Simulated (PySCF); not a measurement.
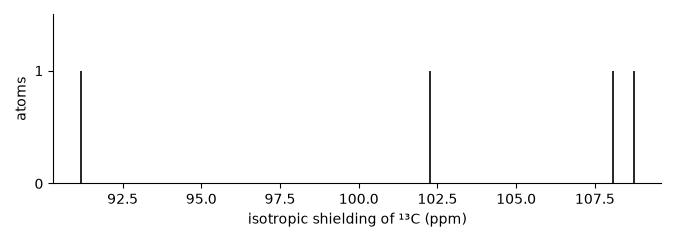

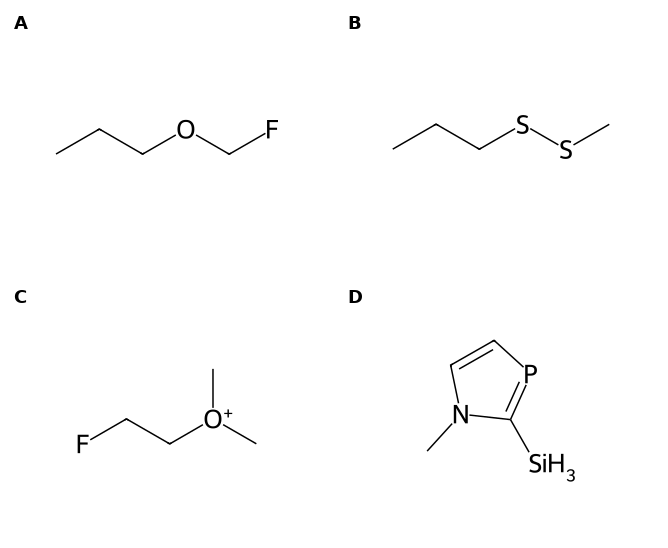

The sticks are computed shieldings of one of the molecules, for one fixed geometry (GFN2-xTB) with near-equal lines merged to their mean. Low shielding means a high chemical shift. Method: GIAO PBE0/pcSseg-1 NMR shielding, non-relativistic, gas phase (PySCF 2.14.0).

Question: Which molecule gives this pattern?

Answer: C, `C[O+](C)CCF`. Its 4 C atoms give lines at 91.2, 102.3, 108.1, 108.7 ppm.

The geometry is semi-empirical. Around P, Si such bond lengths and angles can be off by a tenth of an ångström or more and by several degrees, and values that hang on the shape move with them.

Cost: 4 timed runs behind this (PBE0/pcSseg-1 NMR shielding; inputs of 15 to 16 atoms) needed 10 to 25 s of wall time each, on one thread of Arm Neoverse N1 or Arm Neoverse V2 (where recorded). Some hosts were shared with other jobs.
